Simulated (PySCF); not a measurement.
Run report: C$_{4}$H$_{6}$BNO$_{2}$, spin–spin coupling calculation

The run: spin–spin coupling calculation of C$_{4}$H$_{6}$BNO$_{2}$. Method and program: LDA/6-31++G** indirect spin-spin coupling, non-relativistic, gas phase (PySCF 2.14.0).

Some settings of this run were made unusual or wrong on purpose. The geometry comes from this level: GFN2-xTB. Figures and captions count atoms from 1; the log counts them from 0 in places.

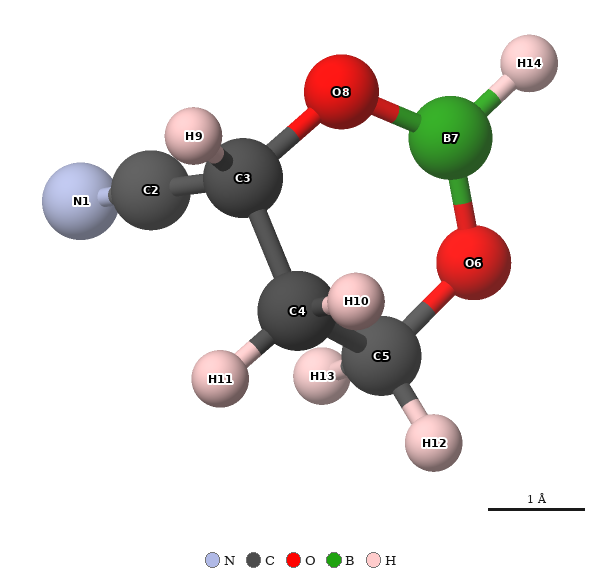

Fig. 1: The structure as given in the input (ball-and-stick view, seen at a tilt; atoms are numbered from 1 in the order of the input).

**Input file**
```
{"job": {"kind": "j", "xc": "LDA", "basis": "6-31++G**", "scf": {"guess": "1e", "level_shift": 0.9, "max_cycle": 94}}, "charge": 0, "multiplicity": 1}
N     -1.530814     2.087427    -1.374949
C     -1.177934     1.473403    -0.478657
C     -0.700499     0.674375     0.640459
C     -0.705465    -0.813597     0.249306
C      0.381323    -1.040649    -0.802227
O      1.630507    -0.536598    -0.375392
B      1.683527     0.488590     0.494874
O      0.593637     1.103703     1.020748
H     -1.366372     0.854409     1.498414
H     -0.476906    -1.402150     1.140487
H     -1.681712    -1.105131    -0.138167
H      0.514774    -2.110163    -0.994758
H      0.105694    -0.545313    -1.742512
H      2.729561     0.871220     0.840207
```

The first line tells a small driver script what to run in PySCF; the rest is the geometry in Å.

Run on 1 CPU thread, shared host.

Run as:
```bash
OMP_NUM_THREADS=1 python <driver script> task.json out
```

**Log**
```
final grid: 121680 points
cycle   1  E = -208.5376843280  dE =  1.159e+02  |g| = 1.866e+01  |ddm| = 8.030e+03
cycle   2  E = -257.0902762387  dE = -4.855e+01  |g| = 1.181e+01  |ddm| = 8.070e+03
cycle   3  E = -303.6987550785  dE = -4.661e+01  |g| = 1.244e+01  |ddm| = 2.907e+02
cycle   4  E = -378.7077571573  dE = -7.501e+01  |g| = 4.261e+00  |ddm| = 2.936e+02
cycle   5  E = -382.1636239724  dE = -3.456e+00  |g| = 1.730e+00  |ddm| = 2.073e+01
cycle   6  E = -382.5842445836  dE = -4.206e-01  |g| = 1.083e+00  |ddm| = 6.719e+00
cycle   7  E = -382.7891688729  dE = -2.049e-01  |g| = 6.463e-01  |ddm| = 3.571e+00
cycle   8  E = -382.8877315813  dE = -9.856e-02  |g| = 3.421e-01  |ddm| = 2.727e+00
cycle   9  E = -382.9187406144  dE = -3.101e-02  |g| = 1.527e-01  |ddm| = 1.251e+00
cycle  10  E = -382.9274194187  dE = -8.679e-03  |g| = 8.448e-02  |ddm| = 6.281e-01
cycle  11  E = -382.9302692066  dE = -2.850e-03  |g| = 6.298e-02  |ddm| = 3.273e-01
cycle  12  E = -382.9317574139  dE = -1.488e-03  |g| = 4.405e-02  |ddm| = 1.941e-01
cycle  13  E = -382.9325120666  dE = -7.547e-04  |g| = 3.126e-02  |ddm| = 1.240e-01
cycle  14  E = -382.9329104604  dE = -3.984e-04  |g| = 2.149e-02  |ddm| = 8.934e-02
cycle  15  E = -382.9331111052  dE = -2.006e-04  |g| = 1.531e-02  |ddm| = 6.538e-02
cycle  16  E = -382.9332179485  dE = -1.068e-04  |g| = 1.087e-02  |ddm| = 4.916e-02
cycle  17  E = -382.9332739908  dE = -5.604e-05  |g| = 8.355e-03  |ddm| = 3.932e-02
cycle  18  E = -382.9333056762  dE = -3.169e-05  |g| = 6.185e-03  |ddm| = 2.942e-02
cycle  19  E = -382.9333235684  dE = -1.789e-05  |g| = 4.584e-03  |ddm| = 2.195e-02
cycle  20  E = -382.9333338866  dE = -1.032e-05  |g| = 3.327e-03  |ddm| = 1.625e-02
cycle  21  E = -382.9333396466  dE = -5.760e-06  |g| = 2.495e-03  |ddm| = 1.241e-02
cycle  22  E = -382.9333428779  dE = -3.231e-06  |g| = 1.978e-03  |ddm| = 9.119e-03
cycle  23  E = -382.9333448267  dE = -1.949e-06  |g| = 1.519e-03  |ddm| = 6.907e-03
cycle  24  E = -382.9333459774  dE = -1.151e-06  |g| = 1.169e-03  |ddm| = 5.127e-03
cycle  25  E = -382.9333466647  dE = -6.873e-07  |g| = 8.851e-04  |ddm| = 3.716e-03
cycle  26  E = -382.9333470768  dE = -4.121e-07  |g| = 6.670e-04  |ddm| = 2.830e-03
cycle  27  E = -382.9333473157  dE = -2.390e-07  |g| = 5.308e-04  |ddm| = 2.144e-03
cycle  28  E = -382.9333474615  dE = -1.457e-07  |g| = 4.097e-04  |ddm| = 1.595e-03
cycle  29  E = -382.9333475482  dE = -8.671e-08  |g| = 3.232e-04  |ddm| = 1.180e-03
cycle  30  E = -382.9333476018  dE = -5.358e-08  |g| = 2.464e-04  |ddm| = 8.852e-04
cycle  31  E = -382.9333476337  dE = -3.193e-08  |g| = 1.952e-04  |ddm| = 6.742e-04
cycle  32  E = -382.9333476533  dE = -1.958e-08  |g| = 1.539e-04  |ddm| = 5.316e-04
cycle  33  E = -382.9333476653  dE = -1.200e-08  |g| = 1.196e-04  |ddm| = 4.046e-04
cycle  34  E = -382.9333476726  dE = -7.309e-09  |g| = 9.327e-05  |ddm| = 3.055e-04
cycle  35  E = -382.9333476771  dE = -4.479e-09  |g| = 7.191e-05  |ddm| = 2.348e-04
cycle  36  E = -382.9333476798  dE = -2.710e-09  |g| = 5.709e-05  |ddm| = 1.856e-04
cycle  37  E = -382.9333476815  dE = -1.694e-09  |g| = 4.388e-05  |ddm| = 1.448e-04
cycle  38  E = -382.9333476825  dE = -1.017e-09  |g| = 3.500e-05  |ddm| = 1.134e-04
cycle  39  E = -382.9333476831  dE = -6.346e-10  |g| = 2.746e-05  |ddm| = 8.823e-05
level shift removed, Fock matrix diagonalised once more
converged SCF energy = -382.9333476831

Indirect spin-spin couplings (Hz)
  i      j    bonds     total        FC       PSO       DSO        SD
  0 N    1 C    1     -8.597    -6.565     1.595    -0.018    -3.609
  0 N    2 C    2      3.319     3.175     0.190     0.053    -0.099
  0 N    3 C    3     -0.602    -0.667     0.047     0.025    -0.006
  0 N    7 O    3      0.277     0.379    -0.037    -0.015    -0.050
  0 N    8 H    3     -1.231    -1.064    -0.335     0.189    -0.021
  0 N    9 H    4     -0.305    -0.371    -0.133     0.178     0.022
  1 C    2 C    1     86.416    87.510    -1.437     0.344         -
  1 C    3 C    2     -0.181    -0.192    -0.067     0.078         -
  1 C    4 C    3      2.402     2.380    -0.043     0.066         -
  1 C    6 B    3      0.238     0.217     0.014     0.001     0.007
  1 C    7 O    2     -1.728    -2.070     0.381    -0.038         -
  1 C    8 H    2     -3.656    -3.670    -0.106     0.119         -
  1 C    9 H    3      7.497     7.552     0.278    -0.334         -
  1 C   10 H    3      1.200     1.047    -0.109     0.262         -
  1 C   11 H    4     -0.164    -0.108     0.186    -0.242         -
  1 C   13 H    4     -0.522    -0.473     0.154    -0.203         -
  2 C    3 C    1     40.617    40.748    -0.428     0.297         -
  2 C    4 C    2     -2.382    -2.408    -0.044     0.070         -
  2 C    5 O    3     -2.407    -2.533     0.132    -0.006         -
  2 C    6 B    2     -2.458    -2.376    -0.046    -0.022    -0.013
  2 C    7 O    1     15.566    16.937    -1.202    -0.168         -
  2 C    8 H    1    157.225   156.105    -0.129     1.249         -
  2 C    9 H    2     -0.829    -0.867    -0.080     0.118         -
  2 C   10 H    2      0.819     0.717     0.036     0.066         -
  2 C   11 H    3      5.141     5.265     0.245    -0.369         -
  2 C   12 H    3      2.529     2.484    -0.076     0.121         -
  2 C   13 H    3      4.454     4.645     0.248    -0.439         -
  3 C    4 C    1     39.665    39.968    -0.568     0.265         -
  3 C    5 O    2      0.528     0.288     0.251    -0.011         -
  3 C    6 B    3      4.980     5.101    -0.133     0.029    -0.018
  3 C    7 O    2     -0.066    -0.141     0.089    -0.014         -
  3 C    8 H    2     -1.364    -1.337    -0.011    -0.016         -
  3 C    9 H    1    134.657   133.013     0.620     1.024         -
  3 C   10 H    1    131.728   130.119     0.625     0.984         -
  3 C   11 H    2      1.371     1.433    -0.003    -0.059         -
  3 C   12 H    2     -0.455    -0.431    -0.017    -0.006         -
  3 C   13 H    4     -0.641    -0.506     0.201    -0.336         -
  4 C    5 O    1     14.398    15.854    -1.310    -0.145         -
  4 C    6 B    2     -0.613    -0.480    -0.065    -0.051    -0.017
  4 C    7 O    3     -2.136    -2.280     0.144    -0.000         -
  4 C    8 H    3      3.958     4.086     0.271    -0.399         -
  4 C    9 H    2     -1.787    -1.741    -0.056     0.010         -
  4 C   10 H    2      0.739     0.668     0.078    -0.008         -
  4 C   11 H    1    143.937   142.927    -0.014     1.024         -
  4 C   12 H    1    139.626   138.577    -0.050     1.099         -
  4 C   13 H    3      3.491     3.714     0.259    -0.482         -
  5 O    6 B    1    -10.226   -14.510     4.660    -0.175    -0.201
  5 O    9 H    3     -0.397    -0.241    -0.151    -0.005         -
  5 O   10 H    3     -1.499    -1.746     0.001     0.247         -
  5 O   11 H    2     -5.782    -5.274    -0.548     0.040         -
  5 O   12 H    2     -2.836    -2.294    -0.581     0.039         -
  5 O   13 H    2    -20.403   -20.999     0.530     0.065         -
  6 B    7 O    1     -5.616    -9.565     4.240    -0.181    -0.109
  6 B    8 H    3      3.008     3.192     0.472    -0.669     0.013
  6 B   10 H    4     -0.945    -0.662     0.301    -0.564    -0.020
  6 B   11 H    3      3.088     3.294     0.482    -0.700     0.012
  6 B   12 H    3      0.739     0.913     0.152    -0.316    -0.009
  6 B   13 H    1    178.684   177.946    -1.157     1.414     0.480
  7 O    8 H    2     -5.618    -5.075    -0.547     0.005         -
  7 O    9 H    3     -0.160     0.011    -0.153    -0.019         -
  7 O   10 H    3     -0.672    -0.889    -0.029     0.247         -
  7 O   13 H    2    -23.225   -23.736     0.468     0.042         -
  8 H    9 H    3      3.807     3.675    -0.069     0.201         -
  8 H   10 H    3      0.776     0.813     0.291    -0.328         -
  8 H   11 H    4      0.960     1.449     1.260    -1.750         -
  8 H   12 H    4     -0.747    -0.235     1.155    -1.667         -
  8 H   13 H    4     -1.073    -0.588     1.163    -1.648         -
  9 H   10 H    2     -9.552    -9.185     1.661    -2.028         -
  9 H   11 H    3      3.118     3.082     0.017     0.019         -
  9 H   12 H    3      7.646     8.509     1.731    -2.595         -
 10 H   11 H    3      0.583     0.697     0.328    -0.441         -
 10 H   12 H    3      1.859     1.746    -0.001     0.114         -
 10 H   13 H    5      1.240     1.806     1.171    -1.737         -
 11 H   12 H    2     -8.948    -8.551     1.500    -1.897         -
 11 H   13 H    4     -1.086    -0.568     1.173    -1.690         -
 12 H   13 H    4     -1.187    -0.688     1.017    -1.516         -
```

**What the run reported**

```json
{"quantity": "outcome", "value": "converged"}
{"quantity": "total energy", "value": "−382.933348 hartree"}
{"quantity": "HOMO", "value": "−7.65 eV"}
{"quantity": "LUMO", "value": "−1.35 eV"}
{"quantity": "dipole moment", "value": "4.04 D"}
{"quantity": "wall time", "value": "65 s"}
{"quantity": "peak memory", "value": "0.7 GiB"}
```

**Diagnosis**

Some settings of this run were drawn to be unusual or wrong. It converged; results that depend on the unusual settings are not reference values.

Hardware used: one thread of Arm Neoverse V1. The machine was shared with other jobs.
